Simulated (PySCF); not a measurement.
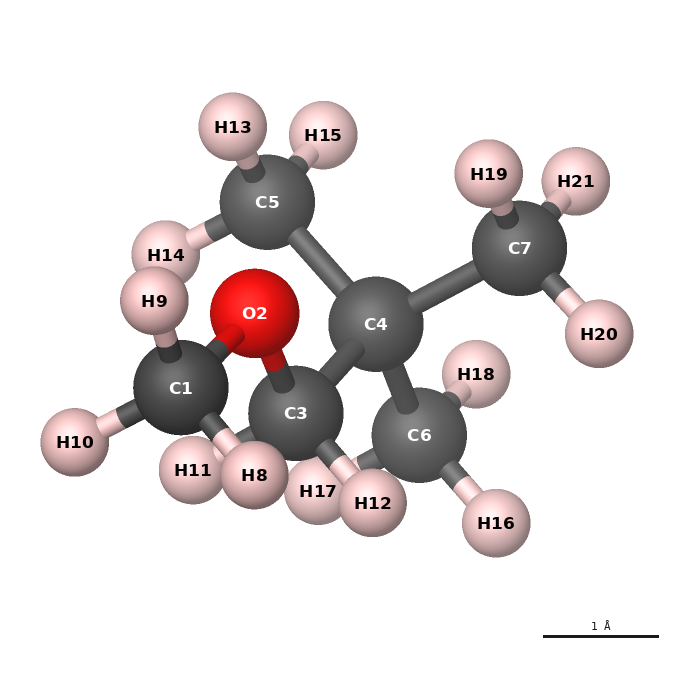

Geometry: an end point of a reaction path computed with GFN2-xTB.

Q: How are the neighbours of atom 5 arranged?

A: C5 has 4 neighbours (C4 at 1.53, H13 at 1.09, H14 at 1.09, H15 at 1.09 Å); the arrangement is tetrahedral.

Q: What is the geometry at C4?

A: C4 has 4 neighbours (C3 at 1.54, C5 at 1.53, C6 at 1.53, C7 at 1.53 Å); the arrangement is tetrahedral.

Q: Describe the coordination of atom 1.

A: C1 has 4 neighbours (O2 at 1.40, H8 at 1.10, H9 at 1.09, H10 at 1.10 Å); the arrangement is tetrahedral.

Q: Describe the coordination of atom 2.

A: O2 has 2 neighbours (C1 at 1.40, C3 at 1.41 Å); the arrangement is bent.

Q: What is the dihedral angle O2–C3–C4–C7?

A: 60° in size, that is gauche.

Cost: the PBE0/pcSseg-1 NMR shielding run behind this (21 atoms in its input) took 54 s of wall time on one thread of AMD EPYC 7571, with a peak memory of 0.81 GiB. The host was shared with other jobs.
